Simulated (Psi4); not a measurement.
# AuF (SMILES [F][Au]) at wB97X/def2-TZVPP (core potential)

What is the vertical singlet–triplet gap of AuF at wB97X/def2-TZVPP (core potential)? 

Program for the calculation: Psi4 1.11.

2 further runs of the same task are left out: 2 set aside as unsound or not needed.

## Step 1: The molecule

AuF has 2 atoms, charge 0, and is taken as a singlet. As SMILES, `[F][Au]`. The coordinates come from a PBE0-D4/def2-TZVP relaxation.

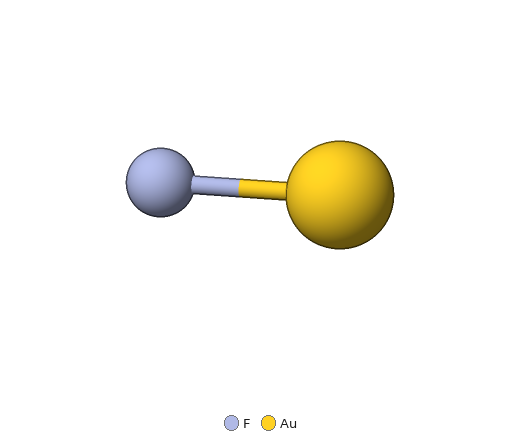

The structure, seen from a chosen angle (fluorine light blue, gold amber).

## Step 2: A single-point energy at wB97X/def2-TZVPP (core potential)

job.json reads:

```json
{
  "schema_name": "qcschema_input",
  "schema_version": 1,
  "molecule": {
    "schema_name": "qcschema_molecule",
    "schema_version": 2,
    "symbols": ["F", "Au"],
    "geometry": [1.58680303, -0.61812942, 0.78480326, -1.53124508, 0.50455688, -0.77724436],
    "molecular_charge": 0,
    "molecular_multiplicity": 1,
    "fix_symmetry": "c1",
    "fix_com": true,
    "fix_orientation": true
  },
  "driver": "energy",
  "model": {
    "method": "wb97x",
    "basis": "def2-TZVPP"
  },
  "keywords": {
    "reference": "rks",
    "puream": true,
    "e_convergence": 1e-09,
    "d_convergence": 1e-08,
    "scf_type": "pk",
    "dft_radial_points": 99,
    "dft_spherical_points": 590,
    "scf_properties": ["MULLIKEN_CHARGES", "DIPOLE", "QUADRUPOLE"]
  }
}
```

On the command line:

```sh
$ psi4 --qcschema job.json -n 1 --memory 1600MB
```

stdout:

```text
[...]
    !!!  WARNING: ECP capability is in beta. Please check occupations closely.  !!!
[...]
  Running in c1 symmetry.
[...]
  Nuclear repulsion =   46.674225269671112
[...]
  Multiplicity = 1
[...]
  Nalpha       = 14
  Nbeta        = 14
[...]
    Number of basis functions: 87
[...]
   @RKS iter   1:  -235.42011376514196   -4.77911e-01   7.19429e-03 DIIS/ADIIS
[...]
   @RKS iter  13:  -235.58712581658008   -5.59908e-12   6.89374e-09 DIIS
[...]
    Orbital Energies [Eh]
    ---------------------
    Doubly Occupied:
       1A    -24.660728     2A     -4.290442     3A     -2.483817
       4A     -2.469479     5A     -2.469479     6A     -1.201902
       7A     -0.538189     8A     -0.500016     9A     -0.500016
      10A     -0.440118    11A     -0.440118    12A     -0.405547
      13A     -0.405547    14A     -0.392649
[...]
  @RKS Final Energy:  -235.58712581658008
   => Energetics <=
    Nuclear Repulsion Energy =             46.6742252696711120
    One-Electron Energy =                -471.6831786904094770
    Two-Electron Energy =                 205.5588201393958911
    DFT Exchange-Correlation Energy =     -16.1369925352376207
    Empirical Dispersion Energy =           0.0000000000000000
    VV10 Nonlocal Energy =                  0.0000000000000000
    Total Energy =                       -235.5871258165800839
[...]
 Multipole Moments:
 ------------------------------------------------------------------------------------
     Multipole            Electronic (a.u.)      Nuclear  (a.u.)        Total (a.u.)
 ------------------------------------------------------------------------------------
 L = 1.  Multiply by 2.5417464519 to convert [e a0] to [Debye]
 Dipole X            :         13.2460039          -14.8124292           -1.5664253
 Dipole Y            :         -3.4594083            4.0234159            0.5640076
 Dipole Z            :          6.9196822           -7.7044135           -0.7847313
 Magnitude           :                                                    1.8405423
 L = 2.  Multiply by 1.3450342976 to convert [e a0^2] to [Debye ang]
 Quadrupole XX       :        -85.5295578           67.2110131          -18.3185447
 Quadrupole XY       :         22.9323851          -23.5070513           -0.5746662
[...]
  Mulliken Charges: (a.u.)
   Center  Symbol    Alpha    Beta     Spin     Total
       1     F     4.75480  4.75480  0.00000 -0.50961
       2    AU     9.24520  9.24520  0.00000  0.50961
   Total alpha = 14.00000, Total beta = 14.00000, Total charge =  0.00000
[...]
```

The result, in JSON:

```text
{
 "driver": "energy",
 "model": {
  "method": "wb97x",
  "basis": "def2-TZVPP"
 },
 "success": true,
 "return_result": -235.58712581658008,
 "properties": {
  "calcinfo_nbasis": 87,
  "calcinfo_nmo": 87,
  "calcinfo_nalpha": 14,
  "calcinfo_nbeta": 14,
  "calcinfo_natom": 2,
  "nuclear_repulsion_energy": 46.67422526967111,
  "return_energy": -235.58712581658008,
  "scf_one_electron_energy": -471.6831786904095,
  "scf_two_electron_energy": 205.5588201393959,
  "scf_xc_energy": -16.13699253523762,
  "scf_dipole_moment": [-1.5664253198607145, 0.5640076070343336, -0.7847312595381561],
  "scf_total_energy": -235.58712581658008,
  "scf_iterations": 13
 }
}
```

It took 11 s on 1 thread of AMD EPYC 7R43 (Zen 3), shared host; peak memory 0.63 GiB.

## Step 3: The triplet: energy and gradient at U-wB97X/def2-TZVPP (core potential)

job.py reads:

```python
import psi4

psi4.set_memory('1600 MB')
psi4.set_num_threads(1)
psi4.core.set_output_file('auf.out', False)

m = psi4.geometry("""
0 3
F      0.839700    -0.327100     0.415300
Au    -0.810300     0.267000    -0.411300
symmetry c1
no_reorient
no_com
""")

psi4.set_options({
    'reference': 'uks',
    'puream': True,
    'e_convergence': 1e-09,
    'd_convergence': 1e-08,
    'scf_type': 'pk',
    'dft_radial_points': 99,
    'dft_spherical_points': 590,
    'maxiter': 200,
})

E, wfn = psi4.gradient('wb97x/def2-TZVPP', molecule=m, return_wfn=True)
psi4.oeprop(wfn, 'MULLIKEN_CHARGES', 'QUADRUPOLE', 'MAYER_INDICES')
print('gradient / Eh bohr^-1')
print(E.np.round(6))
print(f'energy = {wfn.energy():.10f} Eh')
```

On the command line:

```sh
$ python job.py
```

auf.out (excerpt; [...] marks lines left out):

```text
[...]
    !!!  WARNING: ECP capability is in beta. Please check occupations closely.  !!!
[...]
  Running in c1 symmetry.
[...]
  Nuclear repulsion =   46.674225362259442
[...]
  Multiplicity = 3
[...]
  Nalpha       = 15
  Nbeta        = 13
[...]
    Number of basis functions: 87
[...]
   @UKS iter   1:  -235.41395260538701   -4.73113e-01   5.90315e-03 ADIIS/DIIS
[...]
   @UKS iter  20:  -235.51028878732157   -1.00613e-11   7.23823e-09 DIIS
[...]
   @S^2 Observed:                2.003953435E+00
[...]
  @UKS Final Energy:  -235.51028878732157
   => Energetics <=
    Nuclear Repulsion Energy =             46.6742253622594419
    One-Electron Energy =                -470.4274417454280979
    Two-Electron Energy =                 204.3108003579817193
    DFT Exchange-Correlation Energy =     -16.0678727621346482
    Empirical Dispersion Energy =           0.0000000000000000
    VV10 Nonlocal Energy =                  0.0000000000000000
    Total Energy =                       -235.5102887873215707
[...]
  -Total Gradient:
     Atom            X                  Y                   Z
    ------   -----------------  -----------------  -----------------
       1       -0.022385747242     0.008060261964    -0.011214661745
       2        0.022954857866    -0.008265176609     0.011499769561
[...]
 Multipole Moments:
 ------------------------------------------------------------------------------------
     Multipole            Electronic (a.u.)      Nuclear  (a.u.)        Total (a.u.)
 ------------------------------------------------------------------------------------
 L = 1.  Multiply by 2.5417464519 to convert [e a0] to [Debye]
 Dipole X            :         14.0667032          -14.8124293           -0.7457260
 Dipole Y            :         -3.7549095            4.0234159            0.2685064
 Dipole Z            :          7.3308273           -7.7044134           -0.3735861
 Magnitude           :                                                    0.8762246
 L = 2.  Multiply by 1.3450342976 to convert [e a0^2] to [Debye ang]
 Quadrupole XX       :        -89.7856377           67.2110130          -22.5746247
 Quadrupole XY       :         24.4307774          -23.5070511            0.9237264
[...]
  Mulliken Charges: (a.u.)
   Center  Symbol    Alpha    Beta     Spin     Total
[...]
```

The script printed:

```text
gradient / Eh bohr^-1
[[-0.022386  0.00806  -0.011215]
 [ 0.022955 -0.008265  0.0115  ]]
energy = -235.5102887873 Eh
```

It took 30 s on 1 thread of AMD EPYC 7R43 (Zen 3), shared host; peak memory 0.62 GiB.

## Step 4: What came out

At wB97X/def2-TZVPP (core potential):

| quantity | value |
| --- | --- |
| singlet: total energy | -235.58713 Eh |
| singlet: dipole moment | 4.68 D |
| singlet: HOMO energy | -10.68 eV |
| singlet: LUMO energy | -1.75 eV |
| singlet: HOMO–LUMO gap | 8.94 eV |
| triplet: total energy | -235.51029 Eh |
| triplet: dipole moment | 2.23 D |
| triplet: HOMO energy (highest over α and β) | -8.71 eV |
| triplet: LUMO energy (lowest over α and β) | -3.95 eV |
| triplet: ⟨S²⟩ | 2.004 |
| triplet: largest force on an atom | 1.387 eV/Å |
| vertical energy of the triplet above the singlet | 2.091 eV |

At this shape the triplet lies 2.09 eV (202 kJ/mol) above the singlet.
